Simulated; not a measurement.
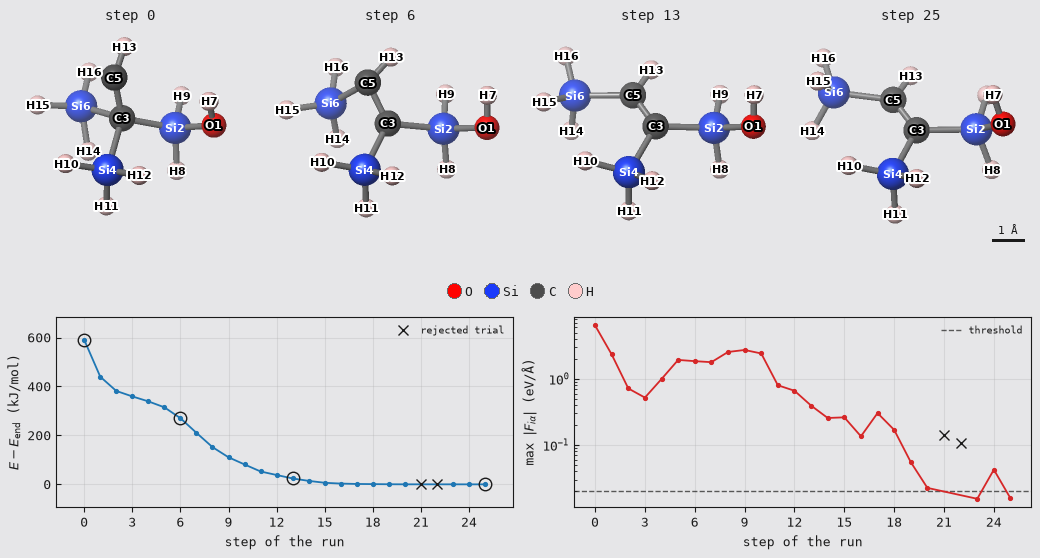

Frames of a relaxation of C2H10OSi3, marked on the history of the run. Style: ball-and-stick. Shown from a free direction.

The run was meant to prepare an end point of a later path (hydrogen shift) calculation, from a guessed geometry; whether the relaxed structure still is that end point isn't judged here.

Level of theory: RKS revPBE/STO-3G.

Input file:
```yaml
crystal:
  periodic: [false, false, false]
  atoms:
    - { symbol: O, position_ang: [-0.4065, -2.1368, -1.7197] }
    - { symbol: Si, position_ang: [-0.6412, -1.6138, -0.158] }
    - { symbol: C, position_ang: [-0.0384, 0.1519, 0.0697] }
    - { symbol: Si, position_ang: [1.9661, 0.0968, 0.0636] }
    - { symbol: C, position_ang: [-0.6552, 1.2144, -0.7251] }
    - { symbol: Si, position_ang: [-0.6416, 0.9438, 1.538] }
    - { symbol: H, position_ang: [-0.6189, -1.4055, -2.389] }
    - { symbol: H, position_ang: [0.0931, -2.539, 0.7394] }
    - { symbol: H, position_ang: [-2.0793, -1.6483, 0.1932] }
    - { symbol: H, position_ang: [2.4427, 1.4498, 0.3023] }
    - { symbol: H, position_ang: [2.3702, -0.7731, 1.1948] }
    - { symbol: H, position_ang: [2.4127, -0.4076, -1.2176] }
    - { symbol: H, position_ang: [-1.787, 1.2594, -0.855] }
    - { symbol: H, position_ang: [0.39616, 0.03887, 1.95963] }
    - { symbol: H, position_ang: [-0.0756, 2.2247, 1.9314] }
    - { symbol: H, position_ang: [-2.0982, 0.9217, 1.7815] }
basis:
  gaussian: { orbitals: STO-3G }
hamiltonian:
  xc: revpbe
relax:
  f_tol: 0.02
  max_steps: 50
```

Launched with:
```bash
dft run input.yaml --threads 1 --pin off --max-ram 2048MiB --backend cpu --events-out ev --progress --plain --runs-dir out
```

### What happens along the run?

The atom that moves furthest after the best rigid fit is H14 (1.88 Å). By element the largest moves are H 1.88 Å, C 1.66 Å, Si 1.01 Å, O 0.80 Å. Near-neighbour distances that change, for instance: Si2–Si6 3.069 → 4.668 Å, C3–Si6 1.774 → 2.944 Å, Si4–Si6 3.113 → 3.600 Å, C5–Si6 2.279 → 1.888 Å. New bonds form: C5–Si6 (2.28 → 1.89 Å). Bonds break: C3–Si6 (1.77 → 2.94 Å). Bond angles that change, for instance: H14–Si6–H16 130.8° → 108.6°, Si2–C3–Si4 107.1° → 117.7°, Si2–O1–H7 111.3° → 102.3°. Among other motions, groups turn about O1–Si2 by about 20°. Over 23 accepted moves (25 points after the start) the energy falls by 590.6 kJ/mol. The largest force component goes from 6.4 to 0.016 eV/Å. The line search rejected the trial steps at points 21, 22 of the run, counted from 0. The forces were under the threshold at step 23 (counted from 0), but the run went on from there. Cost: 2 min on 1 thread of Arm Neoverse V1 (shared host), peak memory 0.14 GiB. From step 0 to 6: H14 moves most (0.97 Å), energy −320.1 kJ/mol. From step 6 to 13: H13 moves most (1.08 Å), energy −246.4 kJ/mol. From step 13 to 25: H atoms move most (0.87 Å), energy −24.0 kJ/mol.

| step | E − E(0), kJ/mol | largest force component, eV/Å | note |
| --- | --- | --- | --- |
| 0 | 0.00 | 6.4123 |  |
| 1 | -150.66 | 2.3376 |  |
| 2 | -208.80 | 0.7163 |  |
| 3 | -231.17 | 0.5212 |  |
| 4 | -251.42 | 0.9941 |  |
| 5 | -275.70 | 1.9319 |  |
| 6 | -320.13 | 1.8505 |  |
| 7 | -380.04 | 1.7856 |  |
| 8 | -438.40 | 2.5458 |  |
| 9 | -479.97 | 2.7299 |  |
| 10 | -509.27 | 2.4180 |  |
| 11 | -537.97 | 0.8004 |  |
| 12 | -552.36 | 0.6613 |  |
| 13 | -566.53 | 0.3948 |  |
| 14 | -576.35 | 0.2565 |  |
| 15 | -584.18 | 0.2622 |  |
| 16 | -587.39 | 0.1356 |  |
| 17 | -588.94 | 0.3040 |  |
| 18 | -589.57 | 0.1697 |  |
| 19 | -590.16 | 0.0553 |  |
| 20 | -590.43 | 0.0226 |  |
| 21 | -590.30 | 0.1432 | rejected |
| 22 | -590.35 | 0.1058 | rejected |
| 23 | -590.47 | 0.0154 |  |
| 24 | -590.54 | 0.0425 |  |
| 25 | -590.56 | 0.0157 |  |

Limits of the set-up: STO-3G is a minimal basis, so the numbers are rough.
